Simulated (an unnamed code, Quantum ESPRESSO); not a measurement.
# Zn(0001), 4 layers: capacitance across a vacuum gap, part 5 of 6

Aim: potential against charge for Zn(0001), 4 layers facing a metal electrode, and the capacitance that follows.

Quantum ESPRESSO 7.5; plane-wave DFT, PBEsol, GBRV ultrasoft pseudopotentials; geometry by the unnamed code with PAW datasets.

So far. Step 11 (SCF with pw.x: constant Fermi level -5.0 eV): Gauss's law asks for a slope of 180.95 q/A = 0.295 eV/Å in the gap; the run gives 0.296.

### Step 12. SCF with pw.x: between two electrodes with a field of 0.002 Ry/bohr

bc2 puts electrodes at both ends of the cell; esm_efield times the cell length sets the bias between them, and the slab stays neutral.

The input, bc2.in:

```
&control
  prefix = 'bc2'
  outdir = './out'
  pseudo_dir = './pseudo'
  calculation = 'scf'
  tprnfor = .true.
/
&system
  ibrav = 0
  nat = 4
  ntyp = 1
  ecutwfc = 40
  ecutrho = 200
  occupations = 'smearing'
  smearing = 'mv'
  degauss = 0.02
  assume_isolated = 'esm'
  esm_bc = 'bc2'
  esm_efield = 0.002
/
&electrons
  conv_thr = 1e-07
  mixing_beta = 0.4
  electron_maxstep = 120
  mixing_mode = 'local-TF'
/
ATOMIC_SPECIES
  Zn  65.3800  zn_pbesol_v1.uspp.F.UPF
CELL_PARAMETERS angstrom
  2.66000000001928 0.00000000000000 0.00000000000000
  1.33000000000964 2.30362757408330 0.00000000000000
  0.00000000000000 0.00000000000000 22.40544000000000
ATOMIC_POSITIONS crystal
  Zn  0.666666666667 0.666666666667 -0.165665467059
  Zn  0.000000000000 0.000000000000 -0.055492223359
  Zn  0.666666666667 0.666666666667 0.054725229783
  Zn  -0.000000000000 0.000000000000 0.165665467059
K_POINTS automatic
  12 12 1 0 0 0
```

Launch:

```bash
OMP_NUM_THREADS=1 mpirun -n 4 pw.x -nk 4 -in bc2.in > bc2.out
```

Output:

```text
[banner, memory and clock lines left out]
Program PWSCF v.7.5 starts
[citation notice left out]

[...]
Message from routine setup:
[...]
bravais-lattice index     =            0
     lattice parameter (alat)  =       5.0267  a.u.
     unit-cell volume          =     926.4969 (a.u.)^3
     number of atoms/cell      =            4
     number of atomic types    =            1
     number of electrons       =        80.00
     number of Kohn-Sham states=           48
     kinetic-energy cutoff     =      40.0000  Ry
     charge density cutoff     =     200.0000  Ry
     scf convergence threshold =      1.0E-07
     mixing beta               =       0.4000
     number of iterations used =            8  local-TF  mixing
     Exchange-correlation= SLA  PW   PSX  PSC
                           (   1   4  10   8   0   0   0)

     Effective Screening Medium Method
     Boundary Conditions: Metal-Slab-Metal
     total charge in unit cell        =   0.0000
     field strength                   =   0.0020 Ry/a.u.
     grid points for fit at edges     =        4

[...]
PseudoPot. # 1 for Zn read from file:
     ./pseudo/zn_pbesol_v1.uspp.F.UPF
     Pseudo is Ultrasoft, Zval = 20.0
     Generated by new atomic code, or converted to UPF format
     Using radial grid of  943 points,  6 beta functions with:
                l(1) =   0
                l(2) =   0
                l(3) =   1
                l(4) =   1
                l(5) =   2
                l(6) =   2
     Q(r) pseudized with  8 coefficients,  rinner =    1.100   1.100   1.100
                                                       1.100   1.100

     atomic species   valence    mass     pseudopotential
     Zn               20.00    65.38000     Zn( 1.00)

      6 Sym. Ops. (no inversion) found

[...]
number of k points=    19  Marzari-Vanderbilt smearing, width (Ry)=  0.0200
[...]
Dense  grid:    44267 G-vectors     FFT dimensions: (  24,  24, 192)

     Smooth grid:    31629 G-vectors     FFT dimensions: (  24,  24, 180)

     Initial potential from superposition of free atoms

     starting charge      79.9995, renormalised to      80.0000

     negative rho (up, down):  5.360E-04 0.000E+00
     Starting wfcs are   52 randomized atomic wfcs

     Self-consistent Calculation

     iteration #  1     ecut=    40.00 Ry     beta= 0.40
     Davidson diagonalization with overlap
     c_bands:  2 eigenvalues not converged
     c_bands:  1 eigenvalues not converged
     ethr =  1.00E-02,  avg # of iterations = 10.5

     Threshold (ethr) on eigenvalues was too large:
     Diagonalizing with lowered threshold

     Davidson diagonalization with overlap
     c_bands:  3 eigenvalues not converged
     c_bands:  2 eigenvalues not converged
     c_bands:  2 eigenvalues not converged
     c_bands:  1 eigenvalues not converged
     ethr =  1.43E-04,  avg # of iterations = 16.6

     negative rho (up, down):  4.482E-04 0.000E+00

     total energy              =   -1844.93012636 Ry
     estimated scf accuracy    <       0.13366769 Ry

     iteration #  2     ecut=    40.00 Ry     beta= 0.40
[...]
negative rho (up, down):  4.563E-04 0.000E+00

[...]
total energy              =   -1844.91837747 Ry
     estimated scf accuracy    <       0.05292674 Ry

     iteration #  3     ecut=    40.00 Ry     beta= 0.40
[...]
negative rho (up, down):  4.733E-04 0.000E+00

[...]
total energy              =   -1844.92724701 Ry
     estimated scf accuracy    <       0.00664982 Ry

     iteration #  4     ecut=    40.00 Ry     beta= 0.40
[...]
c_bands:  2 eigenvalues not converged
     c_bands:  4 eigenvalues not converged
[...]
negative rho (up, down):  3.934E-04 0.000E+00

[...]
total energy              =   -1844.92976143 Ry
     estimated scf accuracy    <       0.00317686 Ry

     iteration #  5     ecut=    40.00 Ry     beta= 0.40
[...]
c_bands:  1 eigenvalues not converged
     c_bands:  2 eigenvalues not converged
[...]
negative rho (up, down):  3.061E-04 0.000E+00

[...]
total energy              =   -1844.93078409 Ry
     estimated scf accuracy    <       0.00168868 Ry

     iteration #  6     ecut=    40.00 Ry     beta= 0.40
[...]
c_bands:  1 eigenvalues not converged
[...]
negative rho (up, down):  2.487E-04 0.000E+00

[...]
total energy              =   -1844.93127256 Ry
     estimated scf accuracy    <       0.00020571 Ry

[...]
iteration # 10     ecut=    40.00 Ry     beta= 0.40
[...]
negative rho (up, down):  3.521E-04 0.000E+00

[...]
total energy              =   -1844.93131064 Ry
     estimated scf accuracy    <       0.00000470 Ry

     iteration # 11     ecut=    40.00 Ry     beta= 0.40
[...]
negative rho (up, down):  4.116E-04 0.000E+00

[...]
total energy              =   -1844.93122987 Ry
     estimated scf accuracy    <       0.00000105 Ry

     iteration # 12     ecut=    40.00 Ry     beta= 0.40
[...]
negative rho (up, down):  4.171E-04 0.000E+00

[...]
total energy              =   -1844.93122094 Ry
     estimated scf accuracy    <       0.00000015 Ry

     iteration # 13     ecut=    40.00 Ry     beta= 0.40
[...]
negative rho (up, down):  4.428E-04 0.000E+00

[...]
End of self-consistent calculation

          k = 0.0000 0.0000 0.0000 (  3913 PWs)   bands (ev):

  -129.8511-129.8451-129.6485-129.6464 -84.1644 -84.1555 -84.1459 -84.1459
   -84.1401 -84.1401 -83.9704 -83.9681 -83.9408 -83.9408 -83.9389 -83.9389
   -13.7297 -12.8721 -12.1852 -12.1220 -11.4139 -11.2358 -11.2358 -11.2107
   -11.2107 -11.1837 -11.0159 -11.0159 -11.0148 -11.0148 -10.7962 -10.7962
   -10.6952 -10.6952 -10.5288 -10.5288 -10.5247 -10.5247 -10.2962  -8.2360
    -6.0632  -3.0229  -0.6051   0.2515   0.5818   2.2666   2.6220   5.4059

          k = 0.0000 0.0962 0.0000 (  3913 PWs)   bands (ev):

  -129.8509-129.8449-129.6483-129.6463 -84.1641 -84.1554 -84.1479 -84.1464
   -84.1420 -84.1406 -83.9702 -83.9679 -83.9427 -83.9413 -83.9408 -83.9394
   -13.5256 -12.6831 -12.0523 -12.0240 -11.3960 -11.2614 -11.2384 -11.1994
   -11.1883 -11.1645 -11.0426 -11.0400 -10.9721 -10.9684 -10.8590 -10.8083
   -10.7868 -10.7004 -10.5905 -10.5620 -10.5349 -10.5294 -10.0721  -8.0853
    -5.7914  -2.8219  -0.4146   0.4464   0.7786   2.4656   2.8146   5.6040

[...]
the Fermi energy is    -3.3907 ev

!    total energy              =   -1844.93118598 Ry
     estimated scf accuracy    <       0.00000003 Ry
     smearing contrib. (-TS)   =      -0.00134372 Ry
     internal energy E=F+TS    =   -1844.92984226 Ry

     The total energy is F=E-TS. E is the sum of the following terms:
     one-electron contribution =  -56950.00293866 Ry
     hartree contribution      =   28453.81896482 Ry
     xc contribution           =    -166.75813348 Ry
     ewald contribution        =   26818.01226506 Ry

     convergence has been achieved in  13 iterations

     Forces acting on atoms (cartesian axes, Ry/au):

     atom    1 type  1   force =     0.00000000    0.00000000    0.00510924
     atom    2 type  1   force =     0.00000000    0.00000000    0.00091985
     atom    3 type  1   force =     0.00000000    0.00000000   -0.00018903
     atom    4 type  1   force =     0.00000000    0.00000000   -0.00592350

     Total force =     0.007879     Total SCF correction =     0.000412

[...]
```

Hardware: 4 MPI ranks of Arm Neoverse V2, shared host.

Read from the output:

| Item | Value |
| --- | --- |
| Fermi energy | -3.391 eV |
| slope of the potential below | -0.09565 eV/Å |
| vacuum line at the lower end of the cell, over the Fermi level | 4.543 eV |
| slope of the potential above | -0.09542 eV/Å |
| vacuum line at the upper end of the cell, over the Fermi level | 3.391 eV |

The potential energy, planar mean oscillates, so the rows of the table below give means over windows of 2 Å about each position, cut where the curve ends. Its maxima inside the range that stand out by 2 % of the span (Å: eV): -2.5: 0.628, 0.0: 0.590, 2.5: 0.713, 6.4: 3.81. Its minima: -3.7: -15.2, -1.3: -15.4, 1.2: -15.4, 3.7: -15.2.

Electrostatic potential energy of an electron; zero at the Fermi level. The potential energy, planar mean by z; means over each step:

```tsv
z (Å)	potential energy, planar mean (eV)
-10	4.43
-8	4.24
-6	3.75
-4	-7.60
-2	-6.09
0	-4.80
2	-5.94
4	-7.60
6	3.58
8	3.70
10	3.51
```

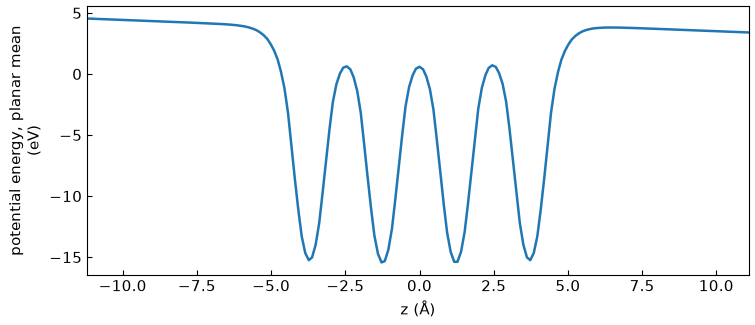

Potential energy, planar mean, plotted against z.

The set field of 0.051 V/Å over 22.4 Å is a bias of 1.15 V; the two ends of the cell differ by 1.15 eV. The slope in the vacuum is 0.095 eV/Å in size, more than the set field, because the slab carries little of the drop.

### Step 13. SCF with pw.x, with smearing = fd, degauss = 0.005, mixing_beta = 0.2 and electron_maxstep = 60

How much does a setting matter? One run is repeated with a change.

The input, q3.w0.in:

```
&control
  prefix = 'q3.w0'
  outdir = './out'
  pseudo_dir = './pseudo'
  calculation = 'scf'
  tprnfor = .true.
/
&system
  ibrav = 0
  nat = 4
  ntyp = 1
  ecutwfc = 40
  ecutrho = 200
  occupations = 'smearing'
  smearing = 'fd'
  degauss = 0.005
  assume_isolated = 'esm'
  esm_bc = 'bc3'
  tot_charge = 0.0092
/
&electrons
  conv_thr = 1e-08
  mixing_beta = 0.2
  electron_maxstep = 60
  mixing_mode = 'local-TF'
/
ATOMIC_SPECIES
  Zn  65.3800  zn_pbesol_v1.uspp.F.UPF
CELL_PARAMETERS angstrom
  2.66000000001928 0.00000000000000 0.00000000000000
  1.33000000000964 2.30362757408330 0.00000000000000
  0.00000000000000 0.00000000000000 22.40544000000000
ATOMIC_POSITIONS crystal
  Zn  0.666666666667 0.666666666667 -0.054085422213
  Zn  0.000000000000 0.000000000000 0.056087821487
  Zn  0.666666666667 0.666666666667 0.166305274629
  Zn  -0.000000000000 0.000000000000 0.277245511906
K_POINTS automatic
  12 12 1 0 0 0
```

Launch:

```bash
OMP_NUM_THREADS=1 mpirun -n 4 pw.x -nk 4 -in q3.w0.in > q3.w0.out
```

Output:

```text
[banner, memory and clock lines left out]
Program PWSCF v.7.5 starts
[citation notice left out]

[...]
Message from routine setup:
[...]
bravais-lattice index     =            0
     lattice parameter (alat)  =       5.0267  a.u.
     unit-cell volume          =     926.4969 (a.u.)^3
     number of atoms/cell      =            4
     number of atomic types    =            1
     number of electrons       =        79.99
     number of Kohn-Sham states=           48
     kinetic-energy cutoff     =      40.0000  Ry
     charge density cutoff     =     200.0000  Ry
     scf convergence threshold =      1.0E-08
     mixing beta               =       0.2000
     number of iterations used =            8  local-TF  mixing
     Exchange-correlation= SLA  PW   PSX  PSC
                           (   1   4  10   8   0   0   0)

     Effective Screening Medium Method
     Boundary Conditions: Vacuum-Slab-Metal
     total charge in unit cell        =   0.0092
     grid points for fit at edges     =        4

[...]
PseudoPot. # 1 for Zn read from file:
     ./pseudo/zn_pbesol_v1.uspp.F.UPF
     Pseudo is Ultrasoft, Zval = 20.0
     Generated by new atomic code, or converted to UPF format
     Using radial grid of  943 points,  6 beta functions with:
                l(1) =   0
                l(2) =   0
                l(3) =   1
                l(4) =   1
                l(5) =   2
                l(6) =   2
     Q(r) pseudized with  8 coefficients,  rinner =    1.100   1.100   1.100
                                                       1.100   1.100

     atomic species   valence    mass     pseudopotential
     Zn               20.00    65.38000     Zn( 1.00)

      6 Sym. Ops. (no inversion) found

[...]
number of k points=    19  Fermi-Dirac smearing, width (Ry)=  0.0050
[...]
Dense  grid:    44267 G-vectors     FFT dimensions: (  24,  24, 192)

     Smooth grid:    31629 G-vectors     FFT dimensions: (  24,  24, 180)

     Initial potential from superposition of free atoms

     starting charge      79.9995, renormalised to      79.9908

     negative rho (up, down):  5.368E-04 0.000E+00
     Starting wfcs are   52 randomized atomic wfcs

     Self-consistent Calculation

     iteration #  1     ecut=    40.00 Ry     beta= 0.20
     Davidson diagonalization with overlap
     c_bands:  2 eigenvalues not converged
     c_bands:  2 eigenvalues not converged
     ethr =  1.00E-02,  avg # of iterations =  9.9

     Threshold (ethr) on eigenvalues was too large:
     Diagonalizing with lowered threshold

     Davidson diagonalization with overlap
     c_bands:  5 eigenvalues not converged
     c_bands:  3 eigenvalues not converged
     c_bands:  1 eigenvalues not converged
     ethr =  2.55E-04,  avg # of iterations = 13.6

     negative rho (up, down):  4.404E-04 0.000E+00

     total energy              =   -1844.94041941 Ry
     estimated scf accuracy    <       0.21671231 Ry

     iteration #  2     ecut=    40.00 Ry     beta= 0.20
[...]
negative rho (up, down):  5.635E-04 0.000E+00

[...]
total energy              =   -1844.90946176 Ry
     estimated scf accuracy    <       0.14821409 Ry

     iteration #  3     ecut=    40.00 Ry     beta= 0.20
[...]
negative rho (up, down):  4.624E-04 0.000E+00

[...]
total energy              =   -1844.93109605 Ry
     estimated scf accuracy    <       0.01056842 Ry

     iteration #  4     ecut=    40.00 Ry     beta= 0.20
[...]
c_bands:  1 eigenvalues not converged
     c_bands:  1 eigenvalues not converged
     c_bands:  3 eigenvalues not converged
[...]
negative rho (up, down):  2.839E-04 0.000E+00

[...]
total energy              =   -1844.93487629 Ry
     estimated scf accuracy    <       0.00771368 Ry

     iteration #  5     ecut=    40.00 Ry     beta= 0.20
[...]
c_bands:  1 eigenvalues not converged
     c_bands:  2 eigenvalues not converged
[...]
negative rho (up, down):  2.559E-04 0.000E+00

[...]
total energy              =   -1844.93642875 Ry
     estimated scf accuracy    <       0.00057123 Ry

     iteration #  6     ecut=    40.00 Ry     beta= 0.20
[...]
c_bands:  2 eigenvalues not converged
[...]
negative rho (up, down):  3.208E-04 0.000E+00

[...]
total energy              =   -1844.93791229 Ry
     estimated scf accuracy    <       0.00091862 Ry

[...]
iteration # 18     ecut=    40.00 Ry     beta= 0.20
[...]
negative rho (up, down):  4.250E-04 0.000E+00

[...]
total energy              =   -1844.92901597 Ry
     estimated scf accuracy    <       0.00000080 Ry

     iteration # 19     ecut=    40.00 Ry     beta= 0.20
[...]
negative rho (up, down):  4.390E-04 0.000E+00

[...]
total energy              =   -1844.92897517 Ry
     estimated scf accuracy    <       0.00000048 Ry

     iteration # 20     ecut=    40.00 Ry     beta= 0.20
[...]
negative rho (up, down):  4.481E-04 0.000E+00

[...]
total energy              =   -1844.92895300 Ry
     estimated scf accuracy    <       0.00000014 Ry

     iteration # 21     ecut=    40.00 Ry     beta= 0.20
[...]
negative rho (up, down):  4.511E-04 0.000E+00

[...]
End of self-consistent calculation

          k = 0.0000 0.0000 0.0000 (  3913 PWs)   bands (ev):

  -131.3679-131.3569-131.1709-131.1539 -85.6815 -85.6688 -85.6624 -85.6624
   -85.6513 -85.6513 -85.4924 -85.4757 -85.4633 -85.4633 -85.4464 -85.4464
   -15.2446 -14.3859 -13.7001 -13.6355 -12.9292 -12.7502 -12.7502 -12.7233
   -12.7233 -12.6983 -12.5390 -12.5390 -12.5218 -12.5218 -12.3112 -12.3112
   -12.2096 -12.2096 -12.0493 -12.0493 -12.0339 -12.0339 -11.8084  -9.7412
    -7.5625  -4.5058  -1.9903  -1.0875  -0.8494   0.9154   1.1582   3.9325

          k = 0.0000 0.0962 0.0000 (  3913 PWs)   bands (ev):

  -131.3677-131.3567-131.1707-131.1537 -85.6812 -85.6687 -85.6643 -85.6629
   -85.6532 -85.6518 -85.4922 -85.4755 -85.4653 -85.4638 -85.4484 -85.4469
   -15.0406 -14.1969 -13.5683 -13.5366 -12.9113 -12.7758 -12.7513 -12.7138
   -12.7027 -12.6771 -12.5649 -12.5478 -12.4941 -12.4765 -12.3738 -12.3233
   -12.3015 -12.2149 -12.1070 -12.0748 -12.0547 -12.0392 -11.5841  -9.5910
    -7.2910  -4.3043  -1.8003  -0.8925  -0.6523   1.1145   1.3505   4.1309

[...]
the Fermi energy is    -4.9246 ev

!    total energy              =   -1844.92895126 Ry
     estimated scf accuracy    <          7.8E-09 Ry
     smearing contrib. (-TS)   =      -0.00137650 Ry
     internal energy E=F+TS    =   -1844.92757475 Ry

     The total energy is F=E-TS. E is the sum of the following terms:
     one-electron contribution = -100087.91009637 Ry
     hartree contribution      =   50018.31550772 Ry
     xc contribution           =    -166.75433427 Ry
     ewald contribution        =   48391.42134817 Ry

     convergence has been achieved in  21 iterations

     Forces acting on atoms (cartesian axes, Ry/au):

     atom    1 type  1   force =     0.00000000    0.00000000    0.00491502
     atom    2 type  1   force =     0.00000000    0.00000000    0.00091906
     atom    3 type  1   force =     0.00000000    0.00000000   -0.00014422
     atom    4 type  1   force =    -0.00000000   -0.00000000   -0.00521903

     Total force =     0.007229     Total SCF correction =     0.000700

[...]
```

Hardware: 4 MPI ranks.

Beside the run it was changed from:

```tsv
quantity	this run	unchanged run	difference
vacuum line at the upper end of the cell, over the Fermi level (eV)	4.925	4.917	0.0076
vacuum line at the lower end of the cell, over the Fermi level (eV)	3.990	3.987	0.0032
SCF iterations	21	15
```

This run starts from superposed atoms, the unchanged one from a saved density, so their iteration counts don't compare.

Levels move by up to 8 meV, which is small.

(Part 5 of 6 ends here.)

[Logs are printed without paths, hosts, clocks, repeated set-up lines and the standing remarks that a program may print on its own settings, such as how far it seeks lower states.]

[Hosts, paths, dates, database ids (printed as entryN), source tags and the programs' standing remarks are cut or masked in the printed files.]

[Maps of the electrostatic potential energy from the unnamed code leave out the sawtooth potential of an applied field or a dipole correction, so their vacuum need not be flat; planar profiles and work functions include it.]
